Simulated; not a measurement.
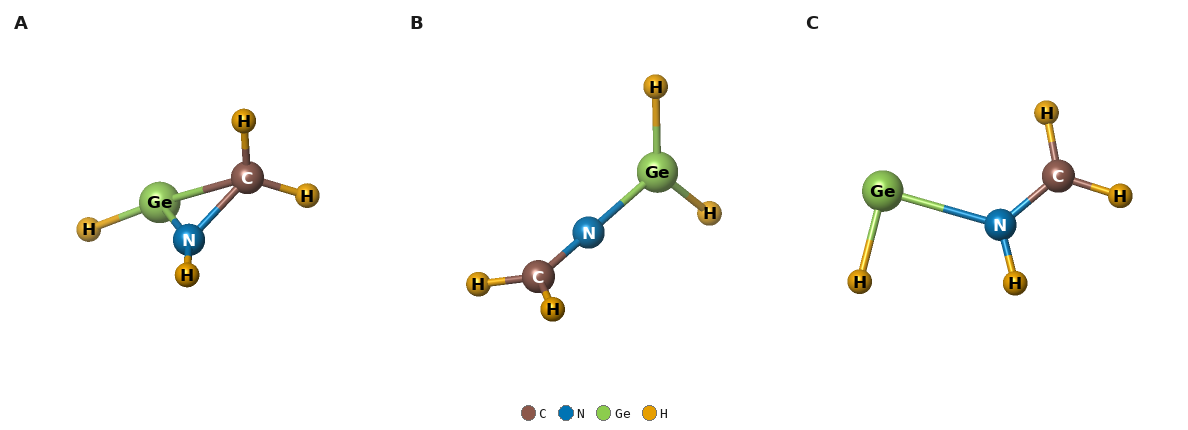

3 stationary structures of one formula. State: charge +1, singlet. Geometries: PBE-D4/def2-SVP. Electronic energies: PBE-D4/def2-SVP, without zero-point energy. No frequency run is at hand to confirm each as a minimum. Each is one conformer, not always the lowest.

Question: Rank them by energy, lowest first.

Answer: C is lowest; B lies 0.666 eV above it (C2v), A lies 1.759 eV above it (Cs).

Cost: 3 timed runs behind this (inputs of 7 atoms) took 8.5 to 22 s of wall time each, on 2 threads of Arm Neoverse V2. The hosts were shared with other jobs. The program was a development build.
